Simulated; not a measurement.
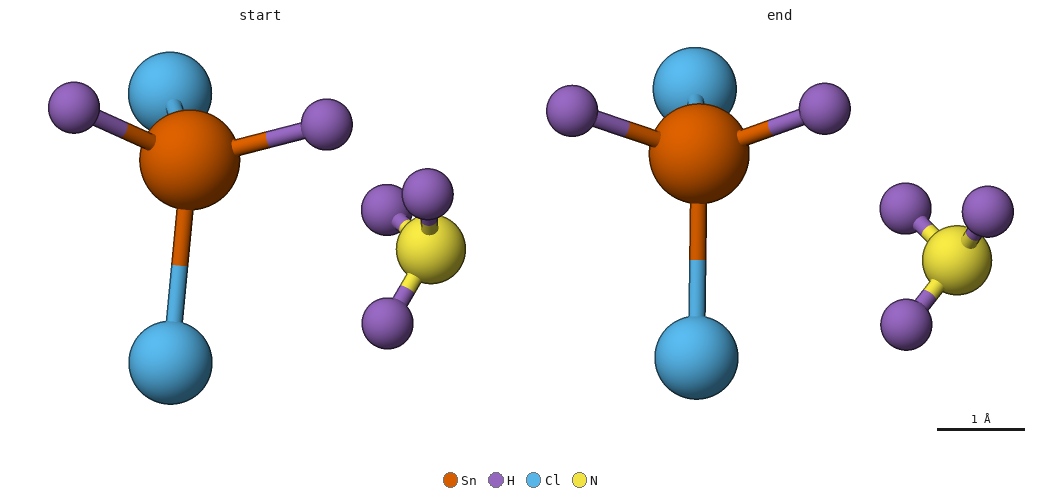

The structure of SnNH₅Cl₂ before (left) and after (right) a relaxation, at one scale.

The picture is a ball-and-stick view, seen at a tilt.

The run was meant to prepare an end point of a later path (reaction) calculation, from a guessed geometry; whether the relaxed structure still is that end point isn't judged here.

Level of theory: RKS CAM-B3LYP-D4/def2-SVP.

The input:
```yaml
crystal:
  periodic: [false, false, false]
  atoms:
    - { symbol: Sn, position_ang: [-0.093784, -0.208379, -0.036114] }
    - { symbol: H, position_ang: [-0.065368, -0.04717, 1.682046] }
    - { symbol: Cl, position_ang: [2.10552, -0.31881, -0.834011] }
    - { symbol: Cl, position_ang: [-1.068156, 1.70725, -0.965439] }
    - { symbol: H, position_ang: [-0.918638, -1.546189, -0.683116] }
    - { symbol: "N", position_ang: [1.434249, 2.279208, 1.511006] }
    - { symbol: H, position_ang: [2.162686, 1.822251, 0.964583] }
    - { symbol: H, position_ang: [0.813963, 2.763306, 0.864138] }
    - { symbol: H, position_ang: [0.882828, 1.538234, 1.979207] }
basis:
  gaussian: { orbitals: def2-SVP }
hamiltonian:
  xc: cam_b3lyp
  dispersion: d4
relax:
  f_tol: 0.03
  max_steps: 50
```

Command:
```bash
dft run input.yaml --threads 4 --pin off --max-ram 5120MiB --backend cpu --events-out ev --progress --plain --runs-dir out
```

> Summarise the run.

After 6 geometry steps the energy has fallen by 2.98 kcal/mol. The largest force component goes from 0.82 to 0.0078 eV/Å. The atom that moves furthest after the best rigid fit is H9 (0.56 Å). Largest moves by element: H 0.56 Å, N 0.24 Å, Sn 0.17 Å, Cl 0.14 Å. Among the contacts that change: Sn1–H2 1.726 → 1.695 Å, N6–H9 1.036 → 1.017 Å. The run took 15 s on 4 threads of Arm Neoverse V1, on a shared host, peak memory 0.29 GiB.
